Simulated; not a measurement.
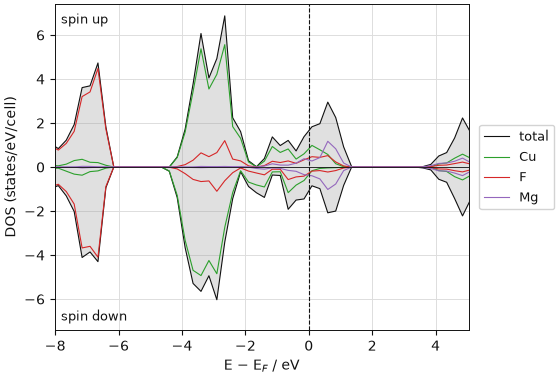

Density of states. Energies are counted from the Fermi level. The partial curves are projected on Löwdin-orthogonalised atomic shells; they sum to less than the total at higher energies, where shells without a projector contribute. Spin-down states are drawn negative.

Structure: MgCuF3, space group I4/mcm (No. 140), 10 atoms in the cell.

Method: DFT with LDA, PAW plane waves, Ueff = 1.37 eV on Cu d, spin-polarised, 5×5×5 k mesh, 420 eV cutoff.

**What is the density of states at the Fermi level?**

It is a metal. The density of states at the Fermi level is about 2.8 per eV and cell (mean within 0.25 eV), or 0.28 per atom.

**How spin-polarised are the states at the Fermi level?**

At the Fermi level spin up gives about 1.6 and spin down about 1.2 states per eV, a polarisation (up − down)/(up + down) of about 0.2.

**Is the cell magnetic? Give the net moment.**

The two spin channels differ: the cell has a net moment of 0.8 μB, with spin down in the majority.

**Which states dominate at the Fermi level?**

By projected weight, the states within 0.3 eV of the Fermi level are Cu (45 %), F (25 %) and Mg (25 %).

The structure was built from a prototype or by substitution, so it need not be a known phase. The atoms aren't at rest in this cell (largest force 4.0 eV/Å), so the relaxed material can differ. Some starting moments didn't survive the run. The cell is at 63 GPa in this functional.

The run behind this (10 atoms in its input) needed 92 s of wall time on 2 threads of Intel Xeon Platinum 8559C (Emerald Rapids). The command was `dft run input.yaml --threads 2 --pin off --max-ram 5120MiB --backend cpu --events-out ev --progress --plain --runs-dir out`. The host was shared with other jobs. The program was a development build.
